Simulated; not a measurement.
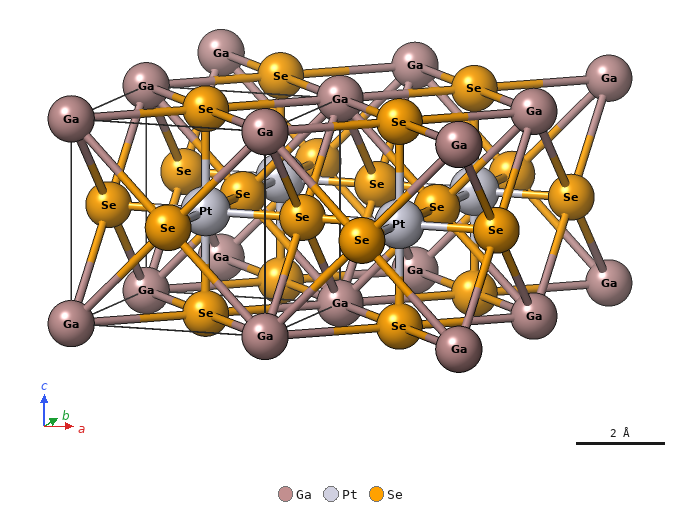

**Figure 1.** The structure as given in the input (ball-and-stick view of the cell of the calculation, repeated 2 × 2 × 1, seen slightly off an axis). An atom can appear more than once, as a periodic image.

## Single-point calculation, with input and output: GaPtSe₃

System: GaPtSe₃ (Pm-3m, 5 atoms in the cell).
Method: DFT PBE, scalar-relativistic, plane waves, PAW, spin-polarised.

The structure was made by swapping elements on the sites of another compound; it need not be a known phase. It belongs to a series of runs on one base structure; here: cubic perovskite type (Pm-3m, No. 221).

### Input file
```yaml
crystal:
  lattice:
    - [4.7232246326, 0.0, 0.0]
    - [0.0, 4.7232246326, 0.0]
    - [0.0, 0.0, 4.7232246326]
  atoms:
    - { symbol: Ga, position: [0.0, 0.0, 0.0] }
    - { symbol: Pt, position: [0.5, 0.5, 0.5], spin: 1.0 }
    - { symbol: Se, position: [0.0, 0.5, 0.5] }
    - { symbol: Se, position: [0.5, 0.0, 0.5] }
    - { symbol: Se, position: [0.5, 0.5, 0.0] }
basis:
  ecutwfc: 420
kpoints:
  mp_grid: { grid: [4, 4, 4] }
hamiltonian:
  xc: pbe
scf:
  occupations: { method: gaussian, width: 0.1 }
  lower_state_search: "off"
output:
  forces: true
  stress: true
  eigenvalues: true
  populations: true
magnetization:
  spin_polarized: true
```

Machine: 1 thread of Arm Neoverse V1, 24 GiB of memory available, shared host.

Command:
```bash
dft run input.yaml --threads 1 --pin off --max-ram 2560MiB --backend cpu --events-out ev --progress --plain --runs-dir out
```

### What the program printed
```
Engine: dft, aarch64-unknown-linux-gnu
Pseudopotentials: kind: paw
Pseudopotential: Ga, paw, valence charge 13, recommended cutoff 420 eV (normal), Ga.paw
Pseudopotential: Pt, paw, valence charge 18, recommended cutoff 420 eV (normal), Pt.paw
Pseudopotential: Se, paw, valence charge 16, recommended cutoff 420 eV (normal), Se.paw
Functional definition: PBE
  parameter kappa = 0.804
  parameter beta = 0.06672455060314922
  exchange = pbe_x(kappa = kappa, mu = beta*pi^2/3)
  correlation = pbe_c(beta = beta)
Crystal: 5 atoms, lattice volume = 105.370 Å³
Basis set: ecut = 420 eV, 2103 PW (Γ), exchange–correlation on 64×64×64 points (8 copies of the dense FFT grid, shifted against one another)
Bands: 48, of which v1, the nominal top of the filled ones, is band 40 counted from 1 (39 counted from 0)
Symmetry: 48 space group operations
Space group: Pm-3m (ITA 221), of the structure as read, at distance tolerance 4.7e-5 Å
Magnetic group: BNS 221.92 (UNI 1594), of the structure as read, at distance tolerance 4.7e-5 Å
k-points: 10 of 64
Non-local potential: Ga, projectors of the file, l = 0: 2, l = 1: 2, l = 2: 3, l = 3: 1
Non-local potential: Pt, projectors of the file, l = 0: 3, l = 1: 2, l = 2: 2, l = 3: 1
Non-local potential: Se, projectors of the file, l = 0: 2, l = 1: 2, l = 2: 3, l = 3: 1
PAW form: soft (Blöchl's): semilocal exchange-correlation on the pseudo side does not see the compensation charge
PAW one-centre angular grid: Ga, 590 points (default); XC on 64 Gauss nodes
PAW one-centre angular grid: Pt, 590 points (default); XC on 64 Gauss nodes
PAW one-centre angular grid: Se, 590 points (default); XC on 64 Gauss nodes
Initial density: superposition of atomic densities (chi_scale 0.1, normalization cell, long waves kept (reshape's long-wave potential 0.02 eV rms))
Starting moments: Σ|m| = 1 μB on 1 of 5 sites
Initial wavefunctions: pseudopotential atomic-orbital guess
Functional: x = pbe(κ = 0.804, μ = 0.2195149727645171), c = pbe(β = 0.06672455060314922)
SCF iter   1: F=—  HF=-32713.197971 eV  |F-HF|=—  |Δ(HF+E_count)|=         —  Δρ=5.61e-2 (↑5.61e-2 ↓3.46e-2)  dr2=1.61e1  dr2_m=1.79e-1  M=0.781 μB ∫|m|=0.792 μB  β_m=0.30  ethr=3.10e-3  ⟨swp⟩=6.2  Hψ=3274  notcnv=0  defer=2
preconditioner: auto → Kerker (q_TF=auto, 2.600 Å⁻¹)  [metal: Δε(μ)=0.060 eV  Ē_g=12.486 eV  σ=0.100 eV  W_gap=0.32  n_scr=26 (ndim 8)  ℏωp=23.2 eV  f_vac=0.004  D(μ)=5.20/eV (n_scr^D=56)]
spin=Collinear: Kerker preconditioning applied to the charge; magnetization (m = ρ↑ − ρ↓) channel mixes plain (no charge-response kernel on spin).
SCF iter   2: F=—  HF=-32711.237668 eV  |F-HF|=—  |Δ(HF+E_count)|=    1.96e0  Δρ=2.87e-2 (↑2.87e-2 ↓1.25e-2)  dr2=2.20e0  dr2_m=2.24e-1  M=0.279 μB ∫|m|=0.309 μB  β_m=0.30  ethr=3.10e-3  ⟨swp⟩=2.4  Hψ=1617  notcnv=0  defer=53
SCF iter   3: F=—  HF=-32710.925461 eV  |F-HF|=—  |Δ(HF+E_count)|=   3.12e-1  Δρ=1.42e-2 (↑1.42e-2 ↓1.36e-2)  dr2=4.50e-1  dr2_m=1.34e-1  M=0.273 μB ∫|m|=0.277 μB  β_m=0.30  ethr=2.79e-3  ⟨swp⟩=2.0  Hψ=1220  notcnv=0  defer=54
SCF iter   4: F=—  HF=-32710.869164 eV  |F-HF|=—  |Δ(HF+E_count)|=   5.63e-2  Δρ=1.57e-2 (↑5.10e-3 ↓1.57e-2)  dr2=2.36e-1  dr2_m=9.44e-2  M=0.173 μB ∫|m|=0.188 μB  β_m=0.30  ethr=5.70e-4  ⟨swp⟩=3.0  Hψ=1560  notcnv=0  defer=46
SCF iter   5: F=—  HF=-32710.837333 eV  |F-HF|=—  |Δ(HF+E_count)|=   3.18e-2  Δρ=7.44e-3 (↑7.44e-3 ↓6.16e-3)  dr2=1.21e-2  dr2_m=4.31e-2  M=0.207 μB ∫|m|=0.212 μB  β_m=0.30  ethr=2.99e-4  ⟨swp⟩=2.0  Hψ=1344  notcnv=0  defer=44
SCF iter   6: F=—  HF=-32710.842843 eV  |F-HF|=—  |Δ(HF+E_count)|=   5.51e-3  Δρ=5.72e-3 (↑5.72e-3 ↓4.65e-3)  dr2=4.44e-3  dr2_m=2.54e-2  M=0.182 μB ∫|m|=0.187 μB  β_m=0.30  ethr=1.54e-5  ⟨swp⟩=2.6  Hψ=1740  notcnv=0  defer=44
SCF iter   7: F=—  HF=-32710.846888 eV  |F-HF|=—  |Δ(HF+E_count)|=   4.05e-3  Δρ=4.05e-3 (↑4.05e-3 ↓3.90e-3)  dr2=3.93e-4  dr2_m=1.52e-2  M=0.159 μB ∫|m|=0.164 μB  β_m=0.30  ethr=5.62e-6  ⟨swp⟩=2.4  Hψ=1676  notcnv=0  defer=44
Mixer restart at iter 7: flushing history
spin-set hold released at iteration 7 (site moments contracting): the magnetisation degrees of freedom join the quasi-Newton model from the next iteration; the mixer history was flushed
SCF iter   8: F=—  HF=-32710.848794 eV  |F-HF|=—  |Δ(HF+E_count)|=   1.91e-3  Δρ=3.05e-3 (↑3.05e-3 ↓3.04e-3)  dr2=1.80e-4  dr2_m=8.89e-3  M=0.143 μB ∫|m|=0.147 μB  β_m=0.65  ethr=4.97e-7  ⟨swp⟩=2.0  Hψ=1668  notcnv=0  defer=44
SCF iter   9: F=—  HF=-32710.852299 eV  |F-HF|=—  |Δ(HF+E_count)|=   3.51e-3  Δρ=3.57e-4 (↑3.57e-4 ↓3.14e-4)  dr2=2.58e-5  dr2_m=1.04e-4  M=0.079 μB ∫|m|=0.082 μB  β_m=0.62  ethr=2.28e-7  ⟨swp⟩=2.6  Hψ=1745  notcnv=0  defer=44
SCF iter  10: F=—  HF=-32710.852357 eV  |F-HF|=—  |Δ(HF+E_count)|=   5.77e-5  Δρ=1.85e-4 (↑1.85e-4 ↓1.71e-4)  dr2=1.26e-5  dr2_m=2.77e-5  M=0.063 μB ∫|m|=0.066 μB  β_m=0.81  ethr=3.26e-8  ⟨swp⟩=2.0  Hψ=1686  notcnv=0  defer=44
SCF iter  11: F=—  HF=-32710.852443 eV  |F-HF|=—  |Δ(HF+E_count)|=   8.60e-5  Δρ=1.33e-4 (↑1.32e-4 ↓1.33e-4)  dr2=3.32e-6  dr2_m=1.63e-5  M=0.050 μB ∫|m|=0.052 μB  β_m=0.91  ethr=1.59e-8  ⟨swp⟩=2.0  Hψ=1698  notcnv=0  defer=44
SCF iter  12: F=—  HF=-32710.852497 eV  |F-HF|=—  |Δ(HF+E_count)|=   5.40e-5  Δρ=6.69e-5 (↑6.61e-5 ↓6.69e-5)  dr2=5.39e-7  dr2_m=4.21e-6  M=0.024 μB ∫|m|=0.025 μB  β_m=0.95  ethr=4.20e-9  ⟨swp⟩=2.7  Hψ=1757  notcnv=0  defer=44
SCF iter  13: F=—  HF=-32710.852514 eV  |F-HF|=—  |Δ(HF+E_count)|=   1.72e-5  Δρ=1.89e-5 (↑1.89e-5 ↓1.46e-5)  dr2=1.10e-6  dr2_m=1.44e-7  M=0.003 μB ∫|m|=0.003 μB  β_m=0.98  ethr=6.82e-10  ⟨swp⟩=3.0  Hψ=1981  notcnv=0  defer=44
SCF iter  14: F=—  HF=-32710.852514 eV  |F-HF|=—  |Δ(HF+E_count)|=   5.96e-7  Δρ=9.68e-6 (↑7.57e-6 ↓9.68e-6)  dr2=4.12e-7  dr2_m=7.85e-9  M=0.001 μB ∫|m|=0.001 μB  β_m=0.84  ethr=6.82e-10  ⟨swp⟩=2.0  Hψ=1690  notcnv=0  defer=44
iter 15 did not close the SCF: its close was put off for a magnetic moment that had not settled (scf_convergence_deferred on its scf_iter line)
SCF iter  15: F=-32710.852514 eV  HF=-32710.852514 eV  |F-HF|=1.65e-8  |Δ(HF+E_count)|=   7.72e-8  Δρ=3.67e-6 (↑3.03e-6 ↓3.67e-6)  dr2=9.36e-8  dr2_m=1.81e-9  M=0.000 μB ∫|m|=0.000 μB  β_m=0.92  ethr=1.27e-10  ⟨swp⟩=8.2  Hψ=4381  notcnv=0
iter 16 did not close the SCF: its close was put off for a magnetic moment that had not settled (scf_convergence_deferred on its scf_iter line)
SCF iter  16: F=-32710.852514 eV  HF=-32710.852514 eV  |F-HF|=9.82e-11  |Δ(HF+E_count)|=   2.16e-8  Δρ=1.43e-6 (↑1.18e-6 ↓1.43e-6)  dr2=8.18e-9  dr2_m=8.09e-10  M=0.000 μB ∫|m|=0.000 μB  β_m=0.96  ethr=1.18e-10  ⟨swp⟩=2.1  Hψ=2865  notcnv=0
SCF iter  17: F=-32710.852514 eV  HF=-32710.852514 eV  |F-HF|=6.62e-10  |Δ(HF+E_count)|=   4.59e-9  Δρ=3.69e-7 (↑2.27e-7 ↓3.69e-7)  dr2=5.65e-10  dr2_m=2.07e-11  M=0.000 μB ∫|m|=0.000 μB  ethr=1.04e-11  ⟨swp⟩=2.0  Hψ=2586  notcnv=0
WARN: the starting moments were not kept: the SCF closed with an absolute magnetisation of 6.4e-6 μB, where they sum to 1 μB in size (1 site). That is at most 0.1 of that sum. Measured as dr2_m measures the in/out step, that magnetisation stands 3.4e-12 eV from none, at or under the dr2_threshold of 1.0e-7 eV: it is no larger than a step whose dr2_m would equal this threshold. The system may hold no moment; this SCF shows only that its start led to no more than that. To try another start: raise the starting moments (crystal.atoms[].spin, magnetization.per_species, magnetization.initial_magnetization, or on a non-collinear deck that types none of these the spinor_matrix: blocks that start its atoms; where the total moment is fixed, keep their sum and leave initial_magnetization as it is; typed ones take the place of any that the run laid by itself, positive ones on a crystal's lanthanoids without a Hubbard term where scf.initial_density.shell_occupations: [] is typed) or, if the notice of its spin-set hold's release reads "site moments contracting" or "site moments show no strong build", lengthen the hold (scf.mixing.spin_hold: { on: { confirm: 4 } }). Each may lead to a state that holds a moment. A second SCF, from the converged charge density, with the starting moments and any scf.initial_density.shell_occupations laid on it anew, would have followed, and was not run: the deck does not ask for one (magnetization.retry_lost_moments is false, the default). To let it run, set magnetization.retry_lost_moments: true and run the deck again, where that key's refused combinations let it; where memory then withholds it, that run's warning says so.
SCF 1 converged in 17 iterations: F = -32710.852514 eV  dr2 = 5.65e-10
  greatest PAW one-centre occupation: 1.000 electrons in one spin orbital (limit 2), on the Pt atom at site 1 (counted from 0), in its partial waves of l = 0
```

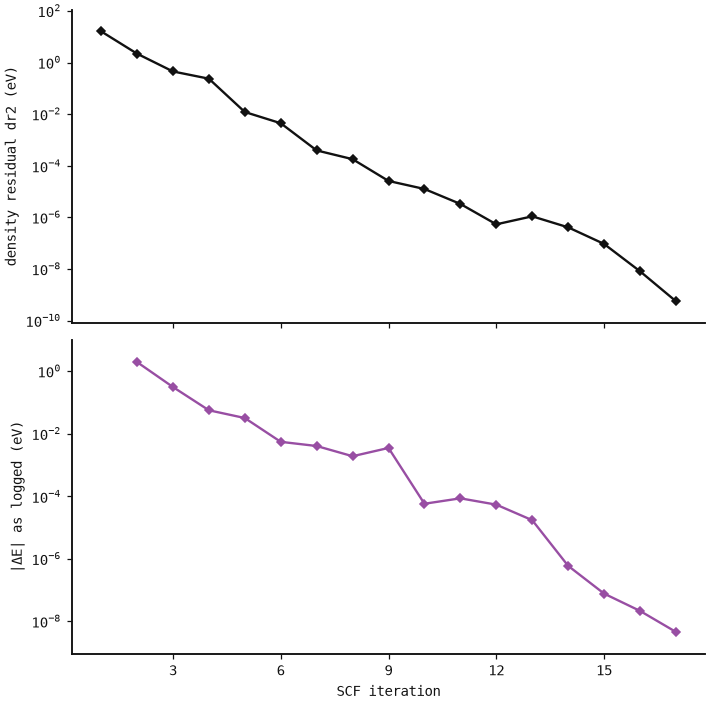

**Figure 2.** Convergence of the self-consistent field: density residual dr2 and size of the energy change against the SCF iteration. The residual comes down, with one marked jump up, by a factor of about 2, at step 13.

```
SCF converged after 17 iterations
Magnetization: 0.0000 μB (39.5000 up, 39.5000 down)
Absolute magnetization: 0.0000 μB (∫|ρ↑−ρ↓|, with the PAW one-centre terms)
Spin contamination: 0.0000 ħ² per cell (⟨S²⟩ above its minimum at these occupations)
Per-site moments (μB) at R_I (Å): [(3.823434822138546e-7, 1.3776774687962547), (2.1179553091397874e-6, 0.9741650804737501), (-5.6118408973144e-7, 0.9741650804737501), (-5.611840900495674e-7, 0.9741650804737501), (-5.611840897540985e-7, 0.9741650804737501)]
Free energy (F): -32710.852514 eV
Harris-Foulkes:  -32710.852514 eV  (|F-HF|=6.62e-10)
Internal energy: -32710.818226 eV  (E = F + TS)
E sigma→0 (E₀):  -32710.835370 eV
Entropy (-TS):   -0.034289 eV (-6.858 meV/atom)
Fermi energy:    10.531064 eV
--- Per-component energies (eV) ---
  E_band       = -1410.685456
  E_kinetic    = 1117.746359
  E_local      = -11520.628998  (includes V_loc(G=0)·N_el)
  E_nonlocal   = -1162.849727
  E_hartree    = 5426.413682
  E_xc         = -646.834500
  E_vxc        = -659.361036  (∫ρ·V_xc dr)
  E_paw        = -17173.934895  (= ΣΔE_a)
  E_vpaw       = -38.417036  (= ΣTr[D̂ρ^β])
  E_aug_tail   = -0.001714  (compensation charges beyond the density's cutoff)
  E_ewald      = -8750.728433
  E_smearing   = -0.034289  (= −TS)
  E_closure    = 0.000000  (closes the sum)
  Σ components = -32710.852514   (vs F -32710.852514, Δ=0.00e0)
--- Forces (eV/Å), atoms counted from 1 ---
  atom   1  Ga    -0.00000000     0.00000000     0.00000000
  atom   2  Pt     0.00000000    -0.00000000    -0.00000000
  atom   3  Se     0.00000000     0.00000000    -0.00000000
  atom   4  Se     0.00000000    -0.00000000     0.00000000
  atom   5  Se     0.00000000     0.00000000    -0.00000000
  max |Σ_I F_I| component: 1.13e-28 eV/Å
--- Stress (GPa, compression-positive) ---
       17.568236       0.000000       0.000000
       -0.000000      17.568236       0.000000
        0.000000       0.000000      17.568236
  P = ⅓ Tr σ = 17.5682 GPa (175.682 kbar)
--- Band table (eV; the first three rows and the last of 20) ---
  k-point 0 ↑: bands = ["-88.3794", "-42.6942", "-42.6942", "-42.6942", "-37.0217", "-37.0205", "-37.0205", "-36.9775", "-36.9775", "-36.9775", "-36.9718", "-36.9718", "-36.9718", "-36.8869", "-36.8869", "-36.8865", "-36.8865", "-36.8865", "-36.8844", "-4.1701", "-3.5429", "-3.5429", "-3.5307", "-3.5307", "-3.5307", "-2.1289", "-2.1289", "5.8241", "5.8241", "5.8241", "6.5964", "6.5964", "6.5964", "6.6765", "8.4846", "8.4846", "9.6855", "9.6855", "9.6855", "10.2208", "10.2208", "10.2208", "13.3569", "16.0744", "16.0744", "16.0744", "16.3129", "16.3129"]
  k-point 1 ↑: bands = ["-88.3794", "-42.6978", "-42.6943", "-42.6943", "-37.0213", "-37.0205", "-37.0151", "-36.9775", "-36.9765", "-36.9765", "-36.9725", "-36.9725", "-36.9718", "-36.8869", "-36.8866", "-36.8865", "-36.8865", "-36.8865", "-36.8847", "-3.9072", "-3.5392", "-3.5378", "-3.5321", "-3.5321", "-3.5306", "-2.1637", "-2.1189", "4.3682", "5.7451", "5.7451", "6.3449", "6.5446", "6.5446", "6.6042", "8.4957", "9.2529", "9.2989", "9.9870", "9.9870", "10.2599", "10.2599", "10.4359", "14.4812", "15.2510", "15.2510", "15.5109", "17.6342", "17.9541"]
  k-point 2 ↑: bands = ["-88.3795", "-42.7014", "-42.6944", "-42.6944", "-37.0213", "-37.0205", "-37.0094", "-36.9775", "-36.9746", "-36.9746", "-36.9742", "-36.9742", "-36.9718", "-36.8869", "-36.8865", "-36.8865", "-36.8865", "-36.8861", "-36.8853", "-3.5731", "-3.5359", "-3.5335", "-3.5335", "-3.5329", "-3.5305", "-2.2560", "-2.1088", "3.5154", "5.6476", "5.6476", "5.6505", "6.5402", "6.5402", "6.6121", "8.5187", "8.9598", "10.2459", "10.2459", "10.3012", "10.3012", "10.4469", "10.5064", "13.2293", "14.7743", "14.7743", "18.9399", "19.0104", "19.4579"]
  k-point 9 ↓: bands = ["-88.3796", "-42.7018", "-42.7018", "-42.7018", "-37.0094", "-37.0094", "-37.0094", "-36.9742", "-36.9742", "-36.9742", "-36.9741", "-36.9741", "-36.9741", "-36.8874", "-36.8861", "-36.8861", "-36.8860", "-36.8860", "-36.8860", "-3.5550", "-3.5550", "-3.5550", "-3.5257", "-3.5257", "-2.0241", "-2.0241", "-2.0241", "2.3783", "3.8527", "3.8527", "4.5068", "4.5068", "4.5068", "6.4856", "9.2710", "9.2710", "9.2710", "11.5791", "11.5791", "11.5791", "16.5576", "16.5576", "16.6686", "16.6686", "16.6686", "17.1136", "17.1136", "17.1136"]
--- Löwdin populations: 5 sites ---
  site symbol       q [e]    m [muB]
     0     Ga     13.0732     0.0000
     1     Pt     17.4563     0.0000
     2     Se     16.0733    -0.0000
     3     Se     16.0733    -0.0000
     4     Se     16.0733    -0.0000
  spilling = 0.003171 (of n_electrons = 79.000000)
```

### File populations.tsv
```
# site	symbol	l	j	q_up	q_dn
# orbitals = lowdin
# n_electrons = 79.000000
# spilling = 0.003171
0	Ga	0_4S	-	0.921696	0.921696
0	Ga	1_4P	-	0.615372	0.615371
0	Ga	2_3D	-	4.999545	4.999545
1	Pt	0_5S	-	0.984974	0.984974
1	Pt	0_6S	-	0.362001	0.362001
1	Pt	1_5P	-	2.995266	2.995266
1	Pt	2_5D	-	4.385892	4.385890
2	Se	0_4S	-	0.932435	0.932435
2	Se	1_4P	-	2.104294	2.104294
2	Se	2_3D	-	4.999938	4.999938
3	Se	0_4S	-	0.932435	0.932435
3	Se	1_4P	-	2.104294	2.104294
3	Se	2_3D	-	4.999938	4.999938
4	Se	0_4S	-	0.932435	0.932435
4	Se	1_4P	-	2.104294	2.104294
4	Se	2_3D	-	4.999938	4.999938
```

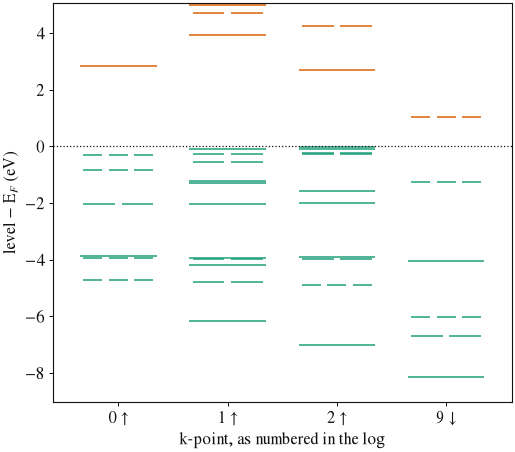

**Figure 3.** Kohn–Sham levels near the Fermi level (dotted) at the few k-points that the log prints; levels within 0.02 eV of each other stand side by side. The system is metallic on the full mesh.

### Results in brief

```json
{"quantity": "outcome", "value": "converged"}
{"quantity": "space group (tolerance 0.01 Å)", "value": "Pm-3m (221)"}
{"quantity": "electrons treated", "value": "79"}
{"quantity": "free energy", "value": "−32710.8525 eV"}
{"quantity": "Fermi energy", "value": "10.531 eV"}
{"quantity": "gap on the k-point mesh", "value": "none (metallic)"}
{"quantity": "net moment of the cell", "value": "0.00 μB"}
{"quantity": "integrated absolute moment", "value": "0.00 μB"}
{"quantity": "pressure", "value": "17.57 GPa"}
{"quantity": "largest force (length of the vector)", "value": "under 0.001 eV/Å"}
{"quantity": "wall time", "value": "13 s"}
{"quantity": "peak memory", "value": "0.4 GiB"}
```

### Notes

Warnings of the run: some starting moments were not kept. Spin–orbit coupling is left out, which matters for Pt. The cell is under a pressure of 17.6 GPa at this level, so it is not at its equilibrium volume.
